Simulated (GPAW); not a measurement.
# Work function of 2H-NbSTe monolayer at several levels

Wanted: work functions and dipole of 2H-NbSTe monolayer, with the cost of each level.

Method: GPAW, PAW setups; layer in a repeated cell with vacuum, relaxation of atoms and in-plane cell, in the first sound run; inputs show where later runs differ, in GPAW 26.7.0.

### Step 1. Set-up

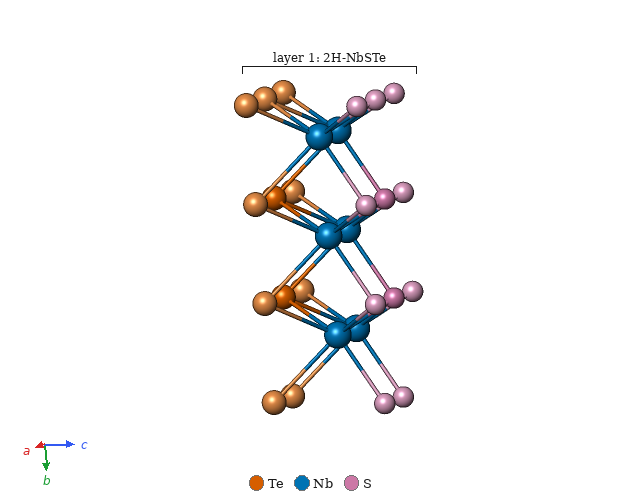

The cell as given, from the side, with the c axis across the page (tellurium orange, niobium blue, sulfur pink). 1×2×1 cells are drawn. Some periodic images of atoms are drawn too.

The cell holds 3 atoms: 1 Te, 1 Nb and 1 S. Its edges and angles: a = 3.620 Å, b = 3.620 Å, c = 19.429 Å, α = 90.0°, β = 90.0°, γ = 120.0°. Vacuum lies along c.

### Step 2. Relaxation

Forces are removed first; all later runs use this geometry.

run.py reads:

```python
import json
import numpy as np
from ase import Atoms
from ase.filters import FrechetCellFilter
from ase.optimize import BFGS
from gpaw import GPAW, PW

slab = Atoms(
    ['Te', 'Nb', 'S'],
    positions=[
        [-0.00000, 2.09026, 8.00000],
        [0.00000, 0.00000, 9.97540],
        [-0.00000, 2.09026, 11.42899]],
    cell=[[3.62043, 0.0, 0.0], [-1.81022, 3.13539, 0.0], [0.0, 0.0, 19.429]],
    pbc=[True, True, True])

slab.calc = GPAW(mode=PW(600), xc='PBE', kpts={'size': (9, 9, 1), 'gamma': True},
                 occupations={'name': 'fermi-dirac', 'width': 0.05}, nbands='160%',
                 convergence={'density': 1e-05}, maxiter=200,
                 symmetry={'tolerance': 1e-3}, txt='slab.txt')
result = {}
# The in-plane cell is free; stress needs a cell that repeats along all three vectors
path = []
opt = BFGS(FrechetCellFilter(slab, mask=[1, 1, 0, 0, 0, 1]), maxstep=0.2)
opt.attach(lambda: path.append((slab.get_potential_energy(), slab.positions.tolist(), slab.get_forces().tolist())))
result['relaxed'] = bool(opt.run(fmax=0.02, steps=45))
result['path'] = path
result['cell'] = slab.cell.tolist()
print('in-plane lattice', slab.cell.cellpar().round(4)[[0, 1, 5]])
energy = slab.get_potential_energy()
fermi = slab.calc.get_fermi_level()
v = slab.calc.get_electrostatic_potential().mean((0, 1)) - fermi
n = slab.calc.get_pseudo_density().mean((0, 1))
L = slab.cell[2, 2]
z = np.arange(len(v)) * L / len(v)
low, high = slab.positions[:, 2].min(), slab.positions[:, 2].max()
below, above = np.interp([low - 5.8, high + 5.8], z, v)
slopes = [np.interp(x, z, np.gradient(v, z)) for x in (low - 5.8, high + 5.8)]
eps = np.array([[slab.calc.get_eigenvalues(k, s) for k in range(len(slab.calc.get_ibz_k_points()))]
                for s in range(slab.calc.get_number_of_spins())]) - fermi
top, bottom = eps[eps < 0].max(), eps[eps > 0].min()
dipole = slab.get_dipole_moment()[2]
print(f'energy {energy:.4f} eV, Fermi level {fermi:.4f} eV, dipole {dipole:.5f} e A')
print(f'potential 5.8 A off the faces, from the Fermi level: lower {below:.4f} eV, upper {above:.4f} eV')
print(f'slope of the potential there: lower {slopes[0]:.5f}, upper {slopes[1]:.5f} eV/A')
print(f'nearest levels on the mesh: {top:.4f} and {bottom:.4f} eV')
print('magnetic moment', round(slab.get_magnetic_moment(), 3))
result.update(energy=energy, fermi=fermi, dipole=dipole, below=below, above=above, slopes=slopes, edges=[top, bottom],
              z=z.tolist(), v=v.tolist(), n=n.tolist(), positions=slab.positions.tolist(),
              forces=slab.get_forces(apply_constraint=False).tolist(), moments=slab.get_magnetic_moments().tolist())
json.dump(result, open('result.json', 'w'))
```

On the command line:

```console
$ OMP_NUM_THREADS=1 OPENBLAS_NUM_THREADS=1 python run.py
```

The log of the run:

```text
Step          Energy          fmax
BFGS:    0      -19.789927        0.977409
BFGS:    1      -19.832250        0.796611
BFGS:    2      -19.897989        0.245777
BFGS:    3      -19.899523        0.115838
BFGS:    4      -19.900176        0.088894
BFGS:    5      -19.901352        0.076551
BFGS:    6      -19.901606        0.077076
BFGS:    7      -19.901812        0.039806
BFGS:    8      -19.901861        0.013934
in-plane lattice [  3.5246   3.5246 120.    ]
energy -19.8849 eV, Fermi level -1.1053 eV, dipole -0.05115 e A
potential 5.8 A off the faces, from the Fermi level: lower 5.1407 eV, upper 5.3377 eV
slope of the potential there: lower -0.04400, upper -0.04408 eV/A
nearest levels on the mesh: -0.0284 and 0.0268 eV
magnetic moment 0.0
```

It took 4.2 min on 1 thread of Arm Neoverse V1, shared host; peak memory 0.38 GiB.

This step gave:

| Property | Result |
| --- | --- |
| dipole along the normal | -0.05115 e·Å |
| levels nearest the Fermi level on the mesh | -0.02843, 0.02680 eV from the Fermi level |

Table of electrostatic potential energy of an electron (without an applied field's), less the Fermi level, planar mean by z:

| z (Å) | electrostatic potential energy of an electron (without an applied field's), less the Fermi level, planar mean (eV) |
| --- | --- |
| 0 | 5.24 |
| 1 | 5.19 |
| 2 | 5.15 |
| 3 | 5.11 |
| 4 | 5.06 |
| 5 | 5.01 |
| 6 | 4.76 |
| 7 | 1.28 |
| 8 | -20.5 |
| 9 | -3.12 |
| 10 | -17.8 |
| 11 | -8.89 |
| 12 | -0.409 |
| 13 | 5.27 |
| 14 | 5.47 |
| 15 | 5.43 |
| 16 | 5.39 |
| 17 | 5.35 |
| 18 | 5.30 |
| 19 | 5.26 |

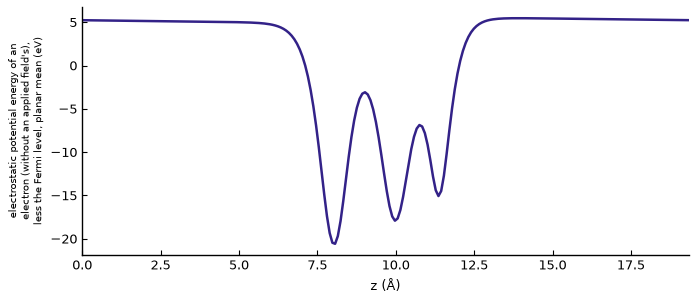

Electrostatic potential energy of an electron (without an applied field's), less the Fermi level, planar mean, plotted against z.

The pseudo valence density, planar mean by z:

| z (Å) | pseudo valence density, planar mean (e/Å³) |
| --- | --- |
| 4 | 3.3e-5 |
| 5 | 5.7e-4 |
| 6 | 0.00999 |
| 7 | 0.143 |
| 8 | 0.110 |
| 9 | 0.314 |
| 10 | 1.10 |
| 11 | 0.452 |
| 12 | 0.252 |
| 13 | 0.0145 |
| 14 | 6.0e-4 |
| 15 | 2.5e-5 |

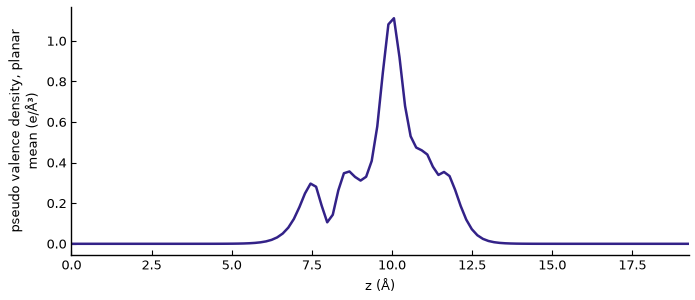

Pseudo valence density, planar mean, plotted against z.

The relaxation lowered the energy of the cell by 0.111 eV (energies extrapolated to zero smearing; the optimiser's log prints free energies). The largest force left on a free atom is 0.014 eV/Å.

### Step 3. Plane waves, PBE

The work function is the vacuum plateau of the electrostatic potential less the Fermi level; a dipole layer lets the two faces have plateaus of their own.

This step: GPAW, PAW setups; slab in vacuum (GPAW 26.7.0).

The cell differs from the one that the last finished run ended in (c 19.429 → 19.356 Å).

run.py: that of step 2 with these lines changed.

```diff
@@ -3,4 +3,2 @@
 from ase import Atoms
-from ase.filters import FrechetCellFilter
-from ase.optimize import BFGS
 from gpaw import GPAW, PW
@@ -10,21 +8,14 @@
     positions=[
-        [-0.00000, 2.09026, 8.00000],
-        [0.00000, 0.00000, 9.97540],
-        [-0.00000, 2.09026, 11.42899]],
-    cell=[[3.62043, 0.0, 0.0], [-1.81022, 3.13539, 0.0], [0.0, 0.0, 19.429]],
-    pbc=[True, True, True])
+        [-0.00000, 2.03491, 8.00000],
+        [-0.00000, 0.00000, 9.95452],
+        [-0.00000, 2.03491, 11.35634]],
+    cell=[[3.52455, -0.0, 0.0], [-1.76228, 3.05236, 0.0], [0.0, 0.0, 19.3563]],
+    pbc=[True, True, False])
 
-slab.calc = GPAW(mode=PW(600), xc='PBE', kpts={'size': (9, 9, 1), 'gamma': True},
+slab.calc = GPAW(mode=PW(400), xc='PBE', kpts={'size': (9, 9, 1), 'gamma': True},
                  occupations={'name': 'fermi-dirac', 'width': 0.05}, nbands='160%',
                  convergence={'density': 1e-05}, maxiter=200,
+                 poissonsolver={'dipolelayer': 'xy'},
                  symmetry={'tolerance': 1e-3}, txt='slab.txt')
 result = {}
-# The in-plane cell is free; stress needs a cell that repeats along all three vectors
-path = []
-opt = BFGS(FrechetCellFilter(slab, mask=[1, 1, 0, 0, 0, 1]), maxstep=0.2)
-opt.attach(lambda: path.append((slab.get_potential_energy(), slab.positions.tolist(), slab.get_forces().tolist())))
-result['relaxed'] = bool(opt.run(fmax=0.02, steps=45))
-result['path'] = path
-result['cell'] = slab.cell.tolist()
-print('in-plane lattice', slab.cell.cellpar().round(4)[[0, 1, 5]])
 energy = slab.get_potential_energy()
```

The log of the run:

```text
energy -19.8488 eV, Fermi level -1.0948 eV, dipole -0.03653 e A
potential 5.8 A off the faces, from the Fermi level: lower 4.9425 eV, upper 5.5520 eV
slope of the potential there: lower 0.00002, upper -0.00004 eV/A
nearest levels on the mesh: -0.0279 and 0.0269 eV
magnetic moment 0.0
```

Wall time 24 s (1 thread); peak memory 0.19 GiB.

This step gave:

| Property | Result |
| --- | --- |
| dipole along the normal | -0.03653 e·Å |
| levels nearest the Fermi level on the mesh | -0.02794, 0.02690 eV from the Fermi level |
| upper work function | 5.552 eV |
| lower work function | 4.943 eV |

The electrostatic potential energy of an electron (without an applied field's), less the Fermi level, planar mean by z:

| z (Å) | electrostatic potential energy of an electron (without an applied field's), less the Fermi level, planar mean (eV) |
| --- | --- |
| 0 | 5.25 |
| 2 | 4.94 |
| 4 | 4.94 |
| 6 | 4.70 |
| 8 | -20.5 |
| 10 | -17.8 |
| 12 | 0.0987 |
| 14 | 5.54 |
| 16 | 5.55 |
| 18 | 5.55 |

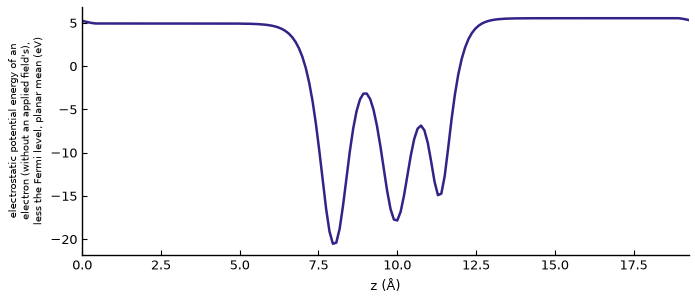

Electrostatic potential energy of an electron (without an applied field's), less the Fermi level, planar mean against z.

Table of pseudo valence density, planar mean by z:

| z (Å) | pseudo valence density, planar mean (e/Å³) |
| --- | --- |
| 4 | 3.9e-5 |
| 5 | 6.5e-4 |
| 6 | 0.0108 |
| 7 | 0.155 |
| 8 | 0.118 |
| 9 | 0.315 |
| 10 | 1.08 |
| 11 | 0.448 |
| 12 | 0.237 |
| 13 | 0.0137 |
| 14 | 5.2e-4 |
| 15 | 2.3e-5 |

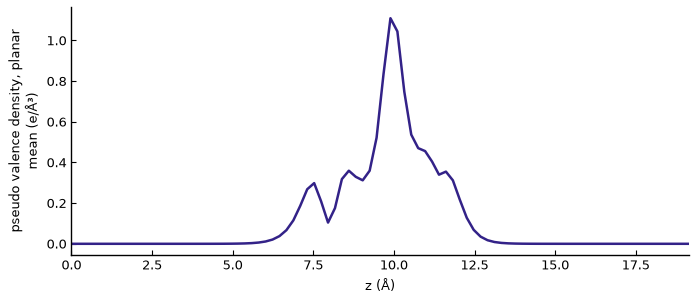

Pseudo valence density, planar mean against z.

The potential is flat to 3.8e-5 eV/Å where it is read, so the vacuum is wide enough.

### Step 4. Self-consistent run: xc = "RPBE"

The same geometry under RPBE, to see how far the functional moves the levels against the vacuum.

run.py: that of step 3 with these lines changed.

```diff
@@ -14,3 +14,3 @@
 
-slab.calc = GPAW(mode=PW(400), xc='PBE', kpts={'size': (9, 9, 1), 'gamma': True},
+slab.calc = GPAW(mode=PW(400), xc='RPBE', kpts={'size': (9, 9, 1), 'gamma': True},
                  occupations={'name': 'fermi-dirac', 'width': 0.05}, nbands='160%',
```

The log of the run:

```text
energy -18.7119 eV, Fermi level -0.9951 eV, dipole -0.03813 e A
potential 5.8 A off the faces, from the Fermi level: lower 4.8273 eV, upper 5.4638 eV
slope of the potential there: lower 0.00002, upper -0.00004 eV/A
nearest levels on the mesh: -0.0294 and 0.0261 eV
magnetic moment 0.0
```

Elapsed: 24 s, on 1 thread; peak memory 0.19 GiB.

Numbers from this step:

| Property | Result |
| --- | --- |
| dipole along the normal | -0.03813 e·Å |
| levels nearest the Fermi level on the mesh | -0.02941, 0.02614 eV from the Fermi level |
| upper work function | 5.464 eV |
| lower work function | 4.827 eV |

The electrostatic potential energy of an electron (without an applied field's), less the Fermi level, planar mean by z:

| z (Å) | electrostatic potential energy of an electron (without an applied field's), less the Fermi level, planar mean (eV) |
| --- | --- |
| 0 | 5.15 |
| 1 | 4.83 |
| 2 | 4.83 |
| 3 | 4.83 |
| 4 | 4.83 |
| 5 | 4.81 |
| 6 | 4.58 |
| 7 | 0.843 |
| 8 | -20.6 |
| 9 | -3.26 |
| 10 | -17.9 |
| 11 | -9.57 |
| 12 | 0.0167 |
| 13 | 5.23 |
| 14 | 5.45 |
| 15 | 5.46 |
| 16 | 5.46 |
| 17 | 5.46 |
| 18 | 5.46 |
| 19 | 5.43 |

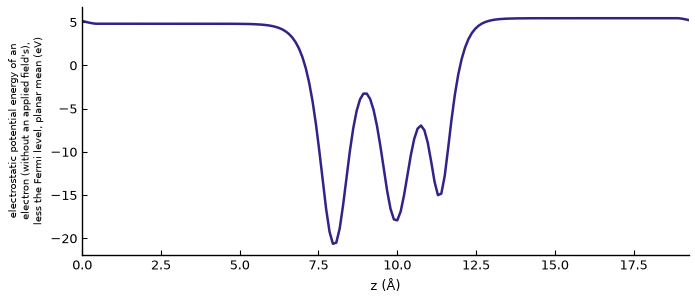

Electrostatic potential energy of an electron (without an applied field's), less the Fermi level, planar mean, plotted against z.

The pseudo valence density, planar mean by z:

| z (Å) | pseudo valence density, planar mean (e/Å³) |
| --- | --- |
| 4 | 4.3e-5 |
| 5 | 6.9e-4 |
| 6 | 0.0107 |
| 7 | 0.155 |
| 8 | 0.119 |
| 9 | 0.315 |
| 10 | 1.08 |
| 11 | 0.448 |
| 12 | 0.237 |
| 13 | 0.0135 |
| 14 | 5.5e-4 |
| 15 | 2.5e-5 |

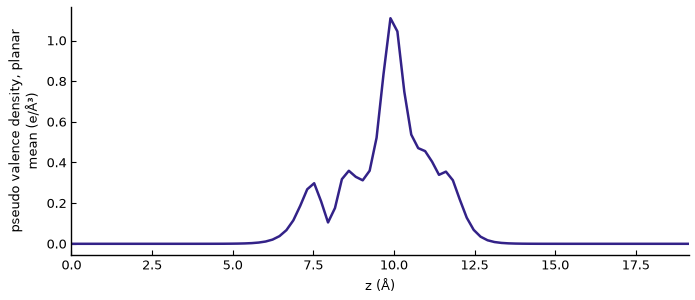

Pseudo valence density, planar mean against z.

Force by atom:

| atom | x (eV/Å) | y (eV/Å) | z (eV/Å) | size |
| --- | --- | --- | --- | --- |
| Te1 | 0.000 | 0.000 | -0.188 | 0.188 |
| Nb2 | 0.000 | 0.000 | -0.025 | 0.025 |
| S3 | 0.000 | 0.000 | 0.213 | 0.213 |

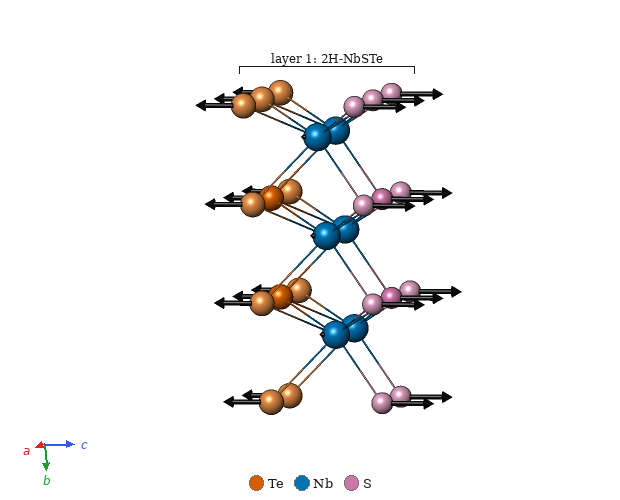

Force as arrows, the longest 0.213 eV/Å. 1×2×1 cells are drawn. Some periodic images of atoms are drawn too.

The upper face's work function is 5.464 eV, against 5.552 eV in the first plane-wave PBE run at this geometry.

### Step 5. Self-consistent run: xc = "vdW-DF2"

The same geometry under vdW-DF2, to see how far the functional moves the levels against the vacuum (the van der Waals functionals take revPBE setups).

run.py: that of step 4 with these lines changed.

```diff
@@ -14,3 +14,3 @@
 
-slab.calc = GPAW(mode=PW(400), xc='RPBE', kpts={'size': (9, 9, 1), 'gamma': True},
+slab.calc = GPAW(mode=PW(400), xc='vdW-DF2', kpts={'size': (9, 9, 1), 'gamma': True},
                  occupations={'name': 'fermi-dirac', 'width': 0.05}, nbands='160%',
```

The log of the run:

```text
energy -229.8979 eV, Fermi level -1.2735 eV, dipole -0.03797 e A
potential 5.8 A off the faces, from the Fermi level: lower 5.2396 eV, upper 5.8734 eV
slope of the potential there: lower -0.00005, upper -0.00003 eV/A
nearest levels on the mesh: -0.0279 and 0.0343 eV
magnetic moment 0.0
```

Wall time 34 s (1 thread); peak memory 0.34 GiB.

This step gave:

| Item | Value |
| --- | --- |
| dipole along the normal | -0.03797 e·Å |
| levels nearest the Fermi level on the mesh | -0.02793, 0.03431 eV from the Fermi level |
| upper work function | 5.873 eV |
| lower work function | 5.240 eV |

The upper face's work function is 5.873 eV, against 5.552 eV in the first plane-wave PBE run at this geometry.

### Step 6. Self-consistent run: xc = "revPBE"

The same geometry under revPBE, to see how far the functional moves the levels against the vacuum.

run.py: that of step 5 with these lines changed.

```diff
@@ -14,3 +14,3 @@
 
-slab.calc = GPAW(mode=PW(400), xc='vdW-DF2', kpts={'size': (9, 9, 1), 'gamma': True},
+slab.calc = GPAW(mode=PW(400), xc='revPBE', kpts={'size': (9, 9, 1), 'gamma': True},
                  occupations={'name': 'fermi-dirac', 'width': 0.05}, nbands='160%',
```

The log of the run:

```text
energy -18.8894 eV, Fermi level -1.0059 eV, dipole -0.03760 e A
potential 5.8 A off the faces, from the Fermi level: lower 4.8350 eV, upper 5.4625 eV
slope of the potential there: lower 0.00002, upper -0.00004 eV/A
nearest levels on the mesh: -0.0293 and 0.0265 eV
magnetic moment 0.0
```

The job ended after 24 s (1 thread; peak memory 0.19 GiB).

Numbers from this step:

* dipole along the normal: -0.03760 e·Å
* levels nearest the Fermi level on the mesh: -0.02926, 0.02646 eV from the Fermi level
* upper work function: 5.463 eV
* lower work function: 4.835 eV

The upper face's work function is 5.463 eV, against 5.552 eV in the first plane-wave PBE run at this geometry.

### Step 7. OptPBE vdW: xc = "optPBE-vdW"

The same geometry under optPBE-vdW, to see how far the functional moves the levels against the vacuum (the van der Waals functionals take revPBE setups).

run.py: that of step 6 with these lines changed.

```diff
@@ -14,3 +14,3 @@
 
-slab.calc = GPAW(mode=PW(400), xc='revPBE', kpts={'size': (9, 9, 1), 'gamma': True},
+slab.calc = GPAW(mode=PW(400), xc='optPBE-vdW', kpts={'size': (9, 9, 1), 'gamma': True},
                  occupations={'name': 'fermi-dirac', 'width': 0.05}, nbands='160%',
```

The log of the run:

```text
energy -53.7113 eV, Fermi level -1.2377 eV, dipole -0.03693 e A
potential 5.8 A off the faces, from the Fermi level: lower 5.1418 eV, upper 5.7580 eV
slope of the potential there: lower 0.00001, upper -0.00004 eV/A
nearest levels on the mesh: -0.0270 and 0.0288 eV
magnetic moment 0.0
```

It took 33 s on 1 thread; peak memory 0.34 GiB.

Numbers from this step:

```
dipole along the normal                    : -0.03693 e·Å
levels nearest the Fermi level on the mesh : -0.02700, 0.02876 eV from the Fermi level
upper work function                        : 5.758 eV
lower work function                        : 5.142 eV
```

The upper face's work function is 5.758 eV, against 5.552 eV in the first plane-wave PBE run at this geometry.

### Step 8. Self-consistent run: xc = "LDA"

The same geometry under LDA, to see how far the functional moves the levels against the vacuum.

run.py: that of step 7 with these lines changed.

```diff
@@ -14,3 +14,3 @@
 
-slab.calc = GPAW(mode=PW(400), xc='optPBE-vdW', kpts={'size': (9, 9, 1), 'gamma': True},
+slab.calc = GPAW(mode=PW(400), xc='LDA', kpts={'size': (9, 9, 1), 'gamma': True},
                  occupations={'name': 'fermi-dirac', 'width': 0.05}, nbands='160%',
```

The log of the run:

```text
energy -22.1051 eV, Fermi level -1.3624 eV, dipole -0.03287 e A
potential 5.8 A off the faces, from the Fermi level: lower 5.2331 eV, upper 5.7809 eV
slope of the potential there: lower 0.00002, upper -0.00004 eV/A
nearest levels on the mesh: -0.0256 and 0.0301 eV
magnetic moment 0.0
```

Run time: 21 s. Hardware: 1 thread; peak memory 0.18 GiB.

This step gave:

- dipole along the normal: -0.03287 e·Å
- levels nearest the Fermi level on the mesh: -0.02558, 0.03005 eV from the Fermi level
- upper work function: 5.781 eV
- lower work function: 5.233 eV

The upper face's work function is 5.781 eV, against 5.552 eV in the first plane-wave PBE run at this geometry.

### Step 9. Real-space grid: mode = "fd"

A real-space grid is a second complete basis, so it checks the plane-wave result.

run.py: that of step 8 with these lines changed.

```diff
@@ -3,3 +3,3 @@
 from ase import Atoms
-from gpaw import GPAW, PW
+from gpaw import GPAW
 
@@ -14,3 +14,3 @@
 
-slab.calc = GPAW(mode=PW(400), xc='LDA', kpts={'size': (9, 9, 1), 'gamma': True},
+slab.calc = GPAW(mode='fd', h=0.18, xc='PBE', kpts={'size': (9, 9, 1), 'gamma': True},
                  occupations={'name': 'fermi-dirac', 'width': 0.05}, nbands='160%',
```

The log of the run:

```text
energy -19.8288 eV, Fermi level -5.2489 eV, dipole -0.03609 e A
potential 5.8 A off the faces, from the Fermi level: lower 4.9456 eV, upper 5.5522 eV
slope of the potential there: lower -0.00001, upper 0.00000 eV/A
nearest levels on the mesh: -0.0278 and 0.0270 eV
magnetic moment 0.0
```

The job ended after 52 s (1 thread; peak memory 0.35 GiB).

This step gave:

* dipole along the normal: -0.03609 e·Å
* levels nearest the Fermi level on the mesh: -0.02778, 0.02700 eV from the Fermi level
* upper work function: 5.552 eV
* lower work function: 4.946 eV

Table of electrostatic potential energy of an electron (without an applied field's), less the Fermi level, planar mean by z:

| z (Å) | electrostatic potential energy of an electron (without an applied field's), less the Fermi level, planar mean (eV) |
| --- | --- |
| 0 | 5.25 |
| 1 | 4.95 |
| 2 | 4.95 |
| 3 | 4.95 |
| 4 | 4.94 |
| 5 | 4.93 |
| 6 | 4.70 |
| 7 | 0.960 |
| 8 | -20.5 |
| 9 | -3.15 |
| 10 | -17.7 |
| 11 | -9.47 |
| 12 | 0.144 |
| 13 | 5.33 |
| 14 | 5.54 |
| 15 | 5.55 |
| 16 | 5.55 |
| 17 | 5.55 |
| 18 | 5.55 |
| 19 | 5.55 |

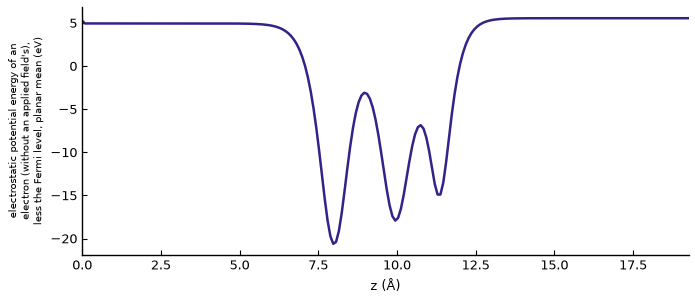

Electrostatic potential energy of an electron (without an applied field's), less the Fermi level, planar mean, plotted against z.

The upper face's work function is 5.552 eV, against 5.552 eV in the first plane-wave PBE run at this geometry.

(Continued in part 2 of 2.)

[Logs are printed without paths, hosts, clocks, repeated set-up lines and the standing remarks that a program may print on its own settings, such as how far it seeks lower states.]

[Hosts, paths, dates, database ids (printed as entryN), source tags and the programs' standing remarks are cut or masked in the printed files.]
